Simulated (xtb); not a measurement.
# Run report: Si2H5O2F, energy and gradient calculation

System: Si2H5O2F, SMILES O[SiH2][SiH](O)F.
Method: GFN-FF (xtb 6.7.1).

The geometry comes from this level: PBE0-D4/def2-TZVP.

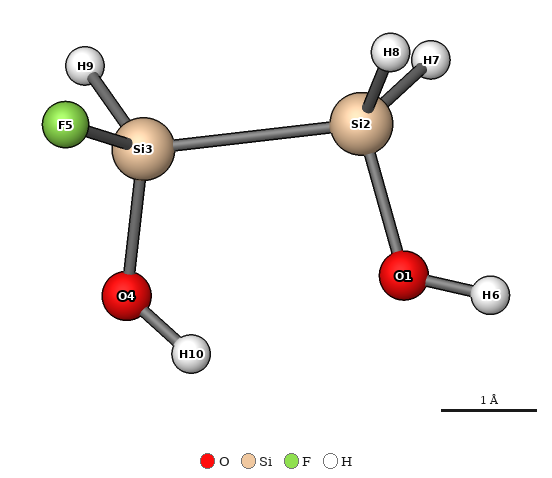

**Figure 1.** The structure as given in the input (ball-and-stick view, seen at a tilt; atoms are numbered from 1 in the order of the input). Bond lengths as drawn: F–Si 1.60 Å, H–O 0.96 Å, H–Si 1.48 to 1.49 Å, O–Si 1.64 to 1.66 Å and Si–Si 2.35 Å.

**Input file (start.xyz)**
```
10
FH5O2Si2
O     -1.518400     0.514100    -0.738200
Si    -0.930800    -0.209900     0.639100
Si     1.370100    -0.175300     0.155000
O      1.476200     0.043800    -1.461800
F      2.047600     1.043300     0.943200
H     -2.461200     0.668900    -0.811100
H     -1.472500    -1.591400     0.792900
H     -1.315800     0.554200     1.859000
H      2.167200    -1.374800     0.495400
H      0.720600     0.476000    -1.870700
```

**File .CHRG**
```
0
```

**File .UHF**
```
0
```

Run on 1 thread of Intel Xeon (Granite Rapids), 64 GiB of memory available, shared host.

Command:
```bash
xtb --grad --gfnff -P 1 -- start.xyz | tee start.out
```

**Output**
```
* xtb version 6.7.1
   ID    Z sym.   atoms
    1    8 O      1, 4
    2   14 Si     2, 3
    3    9 F      5
    4    1 H      6-10

           -------------------------------------------------
          |                Calculation Setup                |
           -------------------------------------------------

          program call               : xtb --grad --gfnff -P 1 -- start.xyz
          coordinate file            : start.xyz
          omp threads                :                     1

          charge from .CHRG file: 0

          ==================== Thresholds ====================
          CN  :   150.00000
          rep :   500.00000
          disp:  2500.00000
          HB1 :   250.00000
          HB2 :   450.00000

          Pauling EN used:
          Z : 1  EN :  2.20
          Z : 8  EN :  3.44
          Z : 9  EN :  3.98
          Z :14  EN :  1.90
          electric field strengths (au): 0.000

           -------------------------------------------------
          |           Force Field Initialization            |
           -------------------------------------------------

          distances ...
          ----------------------------------------
          generating topology and atomic info file ...
          pair mat ...
          computing topology distances matrix with Floyd-Warshall algo ...
          making topology EEQ charges ...
          #fragments for EEQ constrain: 1
          ----------------------------------------
          generating topology and atomic info file ...
          pair mat ...
          computing topology distances matrix with Floyd-Warshall algo ...
          making topology EEQ charges ...
          #fragments for EEQ constrain: 1
          rings ...
          # BATM   42
          # H in HB   5

  atom   neighbors  erfCN metchar sp-hybrid imet pi  qest     coordinates
    1  O       2    1.92   0.00         3    0    0  -0.430   -2.869360    0.971508   -1.394996
    2  Si      4    3.43   0.05         3    0    0   0.204   -1.758957   -0.396654    1.207724
    3  Si      4    3.45   0.04         3    0    0   0.382    2.589114   -0.331269    0.292908
    4  O       2    1.92   0.00         3    0    0  -0.440    2.789614    0.082770   -2.762402
    5  F       1    0.98   0.00         0    0    0  -0.316    3.869403    1.971551    1.782390
    6  H       1    0.98   0.01         0    0    0   0.252   -4.650994    1.264038   -1.532757
    7  H       1    0.95   0.01         0    0    0   0.036   -2.782622   -3.007310    1.498364
    8  H       1    0.95   0.01         0    0    0   0.036   -2.486502    1.047286    3.513001
    9  H       1    0.95   0.01         0    0    0   0.021    4.095414   -2.597995    0.936170
   10  H       1    0.98   0.01         0    0    0   0.256    1.361737    0.899510   -3.535111

          #atoms :   10
          #bonds :   9
          #angl  :   14
          #tors  :   16
          #nmol  :   1
          #optfrag :   1
           -------------------------------------------------
          |                   G F N - F F                   |
          |          A general generic force-field          |
          |                  Version 1.0.3                  |
           -------------------------------------------------
          Number of HB bonds (bound hydrogen)     126
          Number of HB bonds (unbound hydrogen)   54
          Number of XB bonds                      0

 E+G (total)                   0 d,  0 h,  0 min,  0.000 sec
 distance/D3 list               ...        0 min,  0.000 sec (  0.857%)
 non bonded repulsion           ...        0 min,  0.000 sec ( 13.542%)
 dCN                            ...        0 min,  0.000 sec (  4.952%)
 EEQ energy and q               ...        0 min,  0.000 sec ( 10.014%)
 D3                             ...        0 min,  0.000 sec ( 10.857%)
 EEQ gradient                   ...        0 min,  0.000 sec (  4.449%)
 bonds                          ...        0 min,  0.000 sec (  9.137%)
 bend and torsion               ...        0 min,  0.000 sec ( 12.526%)
 bonded ATM                     ...        0 min,  0.000 sec (  5.661%)
 HB/XB (incl list setup)        ...        0 min,  0.000 sec ( 23.073%)

         :::::::::::::::::::::::::::::::::::::::::::::::::::::
         ::                     SUMMARY                     ::
         :::::::::::::::::::::::::::::::::::::::::::::::::::::
         :: total energy              -1.024905415748 Eh    ::
         :: gradient norm              0.038605860553 Eh/a0 ::
         ::.................................................::
         :: bond energy               -0.946562692384 Eh    ::
         :: angle energy               0.020686407194 Eh    ::
         :: torsion energy             0.000330672364 Eh    ::
         :: repulsion energy           0.070503621846 Eh    ::
         :: electrostat energy        -0.165130843340 Eh    ::
         :: dispersion energy         -0.004329610419 Eh    ::
         :: HB energy                 -0.000065278107 Eh    ::
         :: XB energy                  0.000000000000 Eh    ::
         :: bonded atm energy         -0.000337692902 Eh    ::
         :: external energy            0.000000000000 Eh    ::
         :: add. restraining           0.000000000000 Eh    ::
         :: total charge              -0.000000000000 e     ::
         :::::::::::::::::::::::::::::::::::::::::::::::::::::

           -------------------------------------------------
          |                Property Printout                |
           -------------------------------------------------

molecular dipole:
                 x           y           z       tot (Debye)
 q only:       -1.417      -0.832       0.401       4.298

           -------------------------------------------------
          | TOTAL ENERGY               -1.024905415748 Eh   |
          | GRADIENT NORM               0.038605860553 Eh/α |
           -------------------------------------------------
########################################################################
[WARNING] Runtime exception occurred
-1- gfnff_setup: Could not read topology file.
########################################################################

------------------------------------------------------------------------
------------------------------------------------------------------------
 total:
 *  cpu-time:     0 d,  0 h,  0 min,  0.002 sec
 * ratio c/w:     0.999 speedup
 SCF:
 *  cpu-time:     0 d,  0 h,  0 min,  0.000 sec
 * ratio c/w:     0.998 speedup
```

**Standard error**
```
normal termination of xtb
```

**Key numbers**

```tsv
quantity	value
outcome	converged
total energy	−1.024905 hartree
dispersion energy	−0.004330 hartree
largest force	0.876 eV/Å
dipole moment	4.30 D
peak memory	0.068 GiB
```
